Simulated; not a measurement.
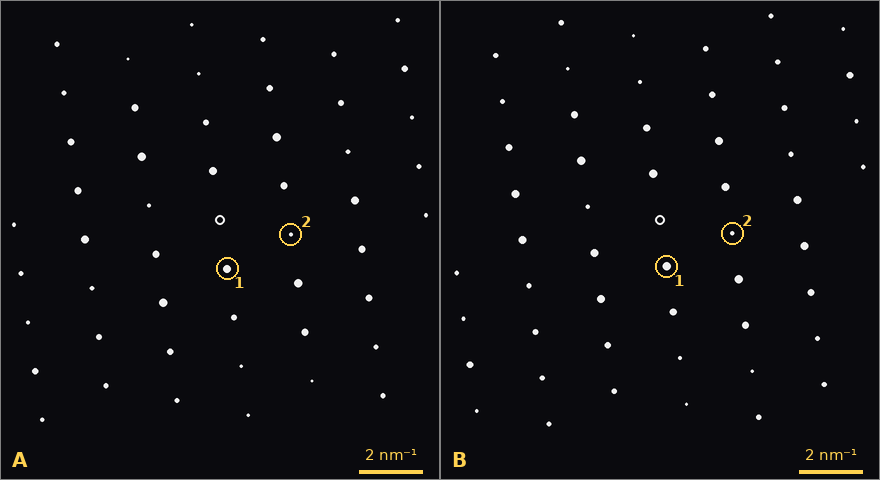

Kinematic electron diffraction patterns (120 kV, B = 0.5 Å², same scale) along [011] of the run's own cell, for the start and the end of one relaxation of Si2Br with DFT PBE, scalar-relativistic, plane waves, PAW. k mesh 6×6×6. The start is a generated model structure, and the relaxation ends in the nearest stationary point of its symmetry, not necessarily the ground state. Spot 1 is -1 0 0 and spot 2 is 0 -1 1 in both.

Start structure:

```
Si Br
1.0
     7.27339    0.00000    0.00000
    -3.63670    6.29894    0.00000
     0.00000    0.00000    5.84063
Si Br
6 3
Cartesian
  0.2444 1.3054 1.8330
  2.3840 5.8579 3.7799
  -2.6284 5.4346 5.7268
  1.0083 0.8643 4.0076
  3.8811 4.9936 2.0607
  6.0207 0.4410 0.1138
  4.2379 0.0000 1.9469
  -2.1190 3.6702 3.8938
  1.5177 2.6288 0.0000
```

Question: Which pattern belongs to the start structure, and which to the relaxed one?

Answer: A is the start: its cell gives d(1) = 6.299 Å, d(2) = 4.283 Å and an angle of 70.1°. B is the relaxed structure, with d(1) = 6.671 Å (+5.9 %), d(2) = 4.233 Å (-1.2 %) and 71.5°.

Question: Name reflections whose intensity changes strongly on relaxation.

Answer: 2 0 0 goes from 27 to 49 % of the strongest spot.

Question: Summarise the relaxation behind the change.

Answer: The volume changed by +5.2 % to 31.27 Å³ an atom; with the mean shift removed, the atoms moved by up to 0.15 Å relative to the cell; the space group stayed P3_121 (No. 152); the free energy fell by 18 meV an atom. Relaxed cell: a = 7.703 Å, b = 7.703 Å, c = 5.476 Å, α = 90.00°, β = 90.00°, γ = 120.00°.

The PBE cell relaxation behind this (9 atoms in its input) took 3.9 min (wall time) on one thread of Intel Xeon Platinum 8488C (Sapphire Rapids), with a peak memory of 0.61 GiB. Command: `dft run input.yaml --threads 1 --pin off --max-ram 2560MiB --backend cpu --events-out ev --progress --plain --runs-dir out`. The host was shared with other jobs. The program was a development build.
